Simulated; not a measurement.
# ScBr3 (model cell, started as ReO3 type): from the cell to its phonons, part 3 of 3

How does ScBr3 (model cell, started as ReO3 type) vibrate, and is this structure a minimum?

DFT PBE, scalar-relativistic, plane waves, PAW.

So far. Step 3 (Relaxing to small forces for the phonons): The forces vanish by symmetry and the pressure is 0.003 GPa, within the tolerances set. The cell now holds 37.28 Å³/atom. Step 4 (Zone-centre response): Before it was imposed, the acoustic sum rule was missed by 9.7e-5 eV/Å² and the charge sum rule by 3.7e-4 e. Small misses are needed for a sound result but don't prove that mesh and cutoff are converged. The lowest optical mode is real, 44.5 cm⁻¹. The relaxed cell has a = 5.303 Å (conventional setting).

The structure was built from a prototype and need not be the compound's stable phase.

### 5. Phonons on a q mesh (continued)

The phonon density of states has structure finer than the step of the table below, so its rows give means over 20 cm⁻¹, whole bins alone (the curve runs from -32.5 to 278 cm⁻¹). Peaks (cm⁻¹: height): -27.5: 0.0250, 32.5: 0.0945, 42.5: 0.0981, 57.5: 0.107, 122.5: 0.116, 147.5: 0.107, 242.5: 0.0758.

Tetrahedra on a 12×12×12 mesh, mean over bins of 5 cm-1. Interpolated from a 2×2×2 q mesh. Phonon density of states against wavenumber; means over each step:

| wavenumber (cm⁻¹) | phonon density of states (1/cm⁻¹/cell) |
| --- | --- |
| -20 | 0.0175 |
| 0 | 0.0120 |
| 20 | 0.0454 |
| 40 | 0.0886 |
| 60 | 0.101 |
| 80 | 0.0669 |
| 100 | 0.0166 |
| 120 | 0.0513 |
| 140 | 0.0526 |
| 160 | 0.0298 |
| 180 | 0.0202 |
| 200 | 0.0202 |
| 220 | 0.0154 |
| 240 | 0.0415 |
| 260 | 0.0149 |

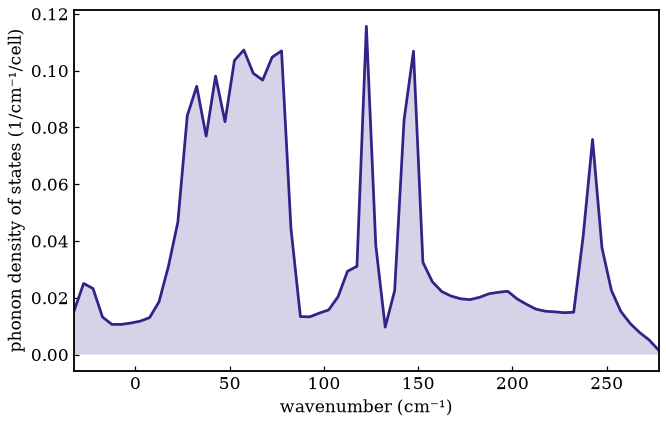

Phonon density of states, plotted against wavenumber.

The partial phonon density of states has structure finer than the step of the table below, so its rows give means over 25 cm⁻¹, whole bins alone (the curve runs from -42 to 297 cm⁻¹). Peaks (cm⁻¹: height): Br -27.1: 0.0336, 28.3: 0.124, 41.0: 0.105, 53.8: 0.102, 77.2: 0.0987, 124.1: 0.0949, 145.4: 0.0807; Sc 55.9: 0.0145, 79.4: 0.0320, 113.4: 0.0222, 147.5: 0.0369, 239.1: 0.0597.

Phonopy on the run's constants, 11x11x11 mesh, Gaussian sigma 2.4 cm-1. Interpolated from a 2×2×2 q mesh. Partial phonon density of states against wavenumber; means over each step; values in 1/cm⁻¹/cell:

| wavenumber (cm⁻¹) | Br | Sc |
| --- | --- | --- |
| -25 | 0.0167 | 0 |
| 0 | 0.0147 | 7.3e-5 |
| 25 | 0.0560 | 9.1e-4 |
| 50 | 0.0899 | 0.00802 |
| 75 | 0.0710 | 0.0144 |
| 100 | 0.00525 | 0.00325 |
| 125 | 0.0425 | 0.00602 |
| 150 | 0.0340 | 0.0193 |
| 175 | 0.00830 | 0.0119 |
| 200 | 0.00972 | 0.00992 |
| 225 | 0.00334 | 0.0152 |
| 250 | 0.00697 | 0.0283 |
| 275 | 0.00150 | 0.00266 |

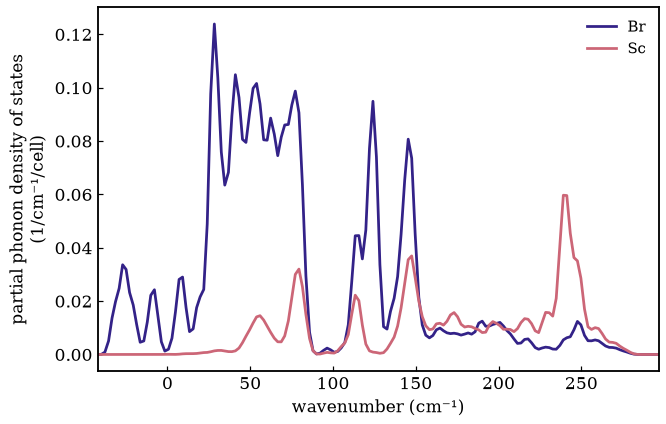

Partial phonon density of states, plotted against wavenumber.

Symmetry leaves 4 wavevectors to solve. The lowest mode among them, the acoustic zeros apart, lies at q = (0, -0.5, -0.5) and is imaginary, 33.2i cm⁻¹, so the energy falls along it.

### 6. Isotope substitution

An isotope changes the mass and not the force constants, so no new electronic calculation is needed; the shifts show which modes move this element.

The same force constants with the mass of Br changed from 79.904 to 80.916 u (phonopy, no LO-TO term). Both lists are sorted by frequency; levels can cross, so a row need not hold one and the same mode. Modes under 3 cm⁻¹ are left out. Isotope shifts, by row, the first 40 of 45 rows:

| q | rank | natural mass (cm⁻¹) | changed mass (cm⁻¹) |
| --- | --- | --- | --- |
| 0 0 0 | 4 | 44.54 | 44.26 |
| 0 0 0 | 5 | 44.54 | 44.26 |
| 0 0 0 | 6 | 44.54 | 44.26 |
| 0 0 0 | 7 | 45.22 | 45.11 |
| 0 0 0 | 8 | 45.22 | 45.11 |
| 0 0 0 | 9 | 45.22 | 45.11 |
| 0 0 0 | 10 | 148.7 | 148 |
| 0 0 0 | 11 | 148.7 | 148 |
| 0 0 0 | 12 | 148.7 | 148 |
| 0 0 -0.5 | 1 | 31.33 | 31.15 |
| 0 0 -0.5 | 2 | 31.33 | 31.15 |
| 0 0 -0.5 | 3 | 47.26 | 46.97 |
| 0 0 -0.5 | 4 | 54.42 | 54.31 |
| 0 0 -0.5 | 5 | 54.42 | 54.31 |
| 0 0 -0.5 | 6 | 55.45 | 55.11 |
| 0 0 -0.5 | 7 | 55.45 | 55.11 |
| 0 0 -0.5 | 8 | 58.94 | 58.57 |
| 0 0 -0.5 | 9 | 146 | 145.3 |
| 0 0 -0.5 | 10 | 146 | 145.3 |
| 0 0 -0.5 | 11 | 187.5 | 186.4 |
| 0 0 -0.5 | 12 | 236.6 | 236.6 |
| 0 -0.5 -0.5 | 1 | -33.23 | -33.02 |
| 0 -0.5 -0.5 | 2 | 53.48 | 53.14 |
| 0 -0.5 -0.5 | 3 | 53.48 | 53.14 |
| 0 -0.5 -0.5 | 4 | 55.33 | 54.98 |
| 0 -0.5 -0.5 | 5 | 55.33 | 54.98 |
| 0 -0.5 -0.5 | 6 | 62.47 | 62.37 |
| 0 -0.5 -0.5 | 7 | 82.04 | 81.52 |
| 0 -0.5 -0.5 | 8 | 123.9 | 123.2 |
| 0 -0.5 -0.5 | 9 | 143.2 | 142.5 |
| 0 -0.5 -0.5 | 10 | 200.5 | 199.2 |
| 0 -0.5 -0.5 | 11 | 239.7 | 239.7 |
| 0 -0.5 -0.5 | 12 | 239.7 | 239.7 |
| -0.5 -0.5 -0.5 | 1 | -33.19 | -32.98 |
| -0.5 -0.5 -0.5 | 2 | -33.19 | -32.98 |
| -0.5 -0.5 -0.5 | 3 | -33.19 | -32.98 |
| -0.5 -0.5 -0.5 | 4 | 81.85 | 81.34 |
| -0.5 -0.5 -0.5 | 5 | 81.85 | 81.34 |
| -0.5 -0.5 -0.5 | 6 | 81.85 | 81.34 |
| -0.5 -0.5 -0.5 | 7 | 119.2 | 118.5 |

A mode of this element alone would shift by -0.63 %. The highest zone-centre frequency without the field goes from 148.7 to 148.0 cm⁻¹ (-0.5 %). The product of the frequency ratios over all optical modes at Γ is 0.960; the product rule, (m/m′)^(3k/2) (M′/M)^(3/2) with k = 3 such atoms and M the mass of the cell, gives 0.960.

### 7. What came out

```json
{
 "space group after relaxation (within 0.01 Å)": "Pm-3m",
 "volume per atom": "37.3 Å³",
 "gap on the k-mesh": "1.90 eV",
 "highest optical mode at the zone centre (no LO-TO term)": "149 cm⁻¹",
 "top of the zone-centre spectrum with the field": "280 cm⁻¹",
 "lowest optical zone-centre mode": "44.5 cm⁻¹",
 "mean high-frequency dielectric constant": "4.34",
 "mean static dielectric constant": "62.2",
 "largest Born charge (third of the trace)": "5.18 e",
 "lowest mode on the q mesh (acoustic modes at Γ apart)": "-33.2 cm⁻¹",
 "highest frequency on the path or at a solved wavevector": "280 cm⁻¹",
 "imaginary modes on the 2×2×2 q mesh": "yes"
}
```

What this shows: Modes are clearly imaginary (beyond 10i cm⁻¹) at 2 of the 4 irreducible wavevectors, most at q = (0, -0.5, -0.5) (33.2i cm⁻¹), so this structure is not a minimum of the energy. Without the field, the optical modes at Γ span 45 to 149 cm⁻¹. The highest mode in this list at Γ, 148.7 cm⁻¹, is mostly motion of Br (79 % of the kinetic energy). With the macroscopic field of the longitudinal modes the top of the zone-centre spectrum lies at 280 cm⁻¹, against 149 cm⁻¹ without it. Lattice motion raises the mean dielectric constant from 4.340 to 62.18. The strongest infrared line is at 149 cm⁻¹. No mode is Raman active to first order. The starting cell was built on a prototype and not taken from a measurement, so the phase need not exist. These are harmonic frequencies at zero temperature: anharmonic shifts, linewidths and thermal expansion are left out.

The run (DFPT phonons, PBE, ScBr3, 4 atoms, k-mesh 6×6×6, cutoff 420 eV, q-mesh 2×2×2) took 69 s on 4 threads of Arm Neoverse V2, shared host.

[Logs are printed without paths, hosts, clocks, repeated set-up lines and the standing remarks that a program may print on its own settings, such as how far it seeks lower states.]

[Hosts, paths, dates, database ids (printed as entryN), source tags and the programs' standing remarks are cut or masked in the printed files.]
